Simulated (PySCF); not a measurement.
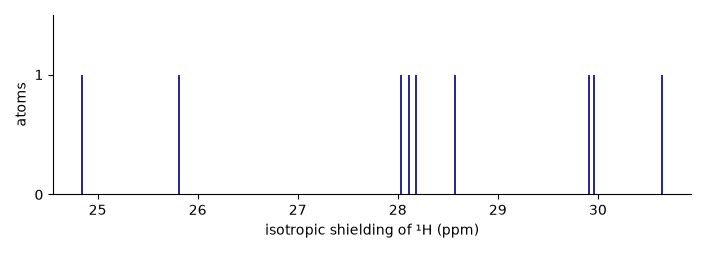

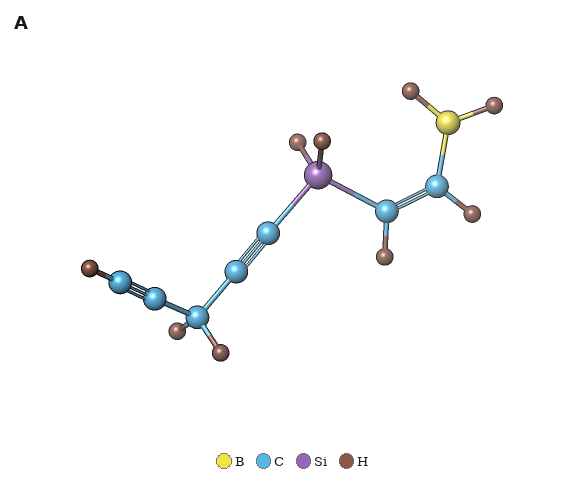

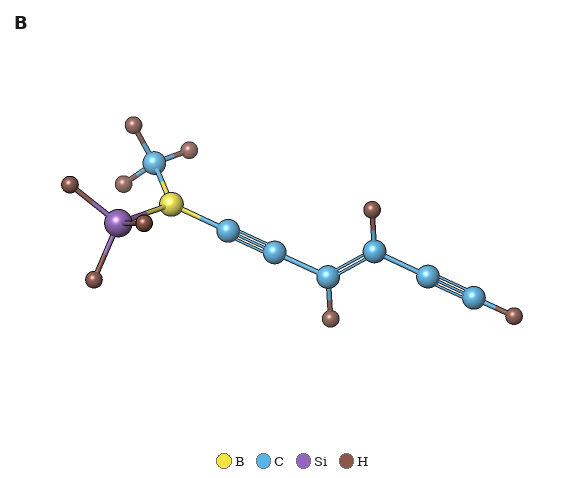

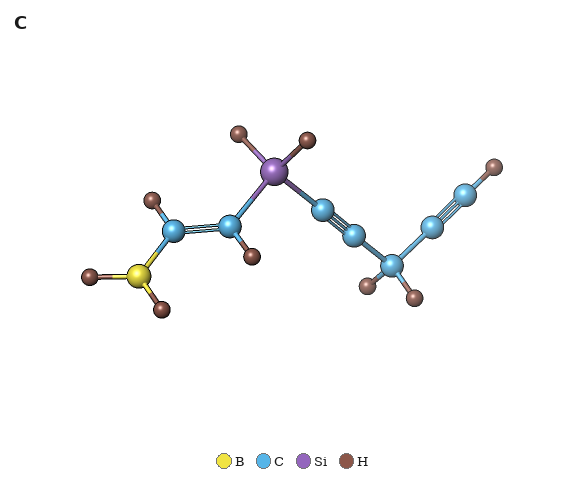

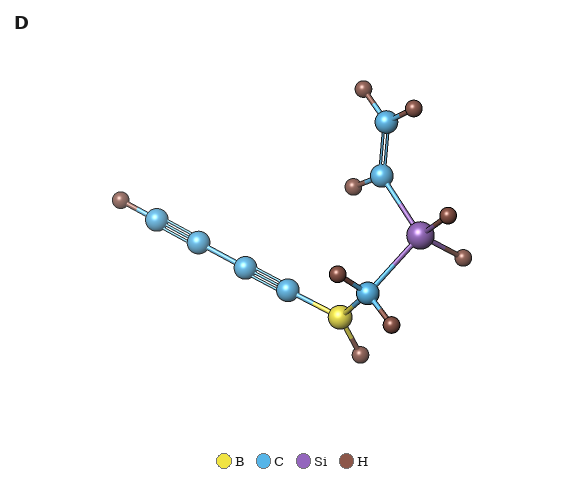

The sticks are computed shieldings of one of the molecules, for one fixed geometry (GFN2-xTB) with near-equal lines merged to their mean. Low shielding means a high chemical shift. Method: GIAO PBE0/pcSseg-1 NMR shielding, non-relativistic, gas phase (PySCF 2.14.0).

> Match the spectrum to a structure.

B, `C#C/C=C/C#CB(C)[SiH3]`. Its 9 H atoms give lines at 24.85, 25.81, 28.03, 28.11, 28.18, 28.57, 29.91, 29.96, 30.64 ppm.

The geometry is semi-empirical. Around B, Si such bond lengths and angles can be off by a tenth of an ångström or more and by several degrees, and values that hang on the shape move with them.

Timing: 4 timed runs behind this (PBE0/pcSseg-1 NMR shielding; inputs of 18 atoms) took 91 s to 2.6 min of wall time each, on one thread of Intel Xeon at 2.5 GHz. The hosts were shared with other jobs, which can slow a run.
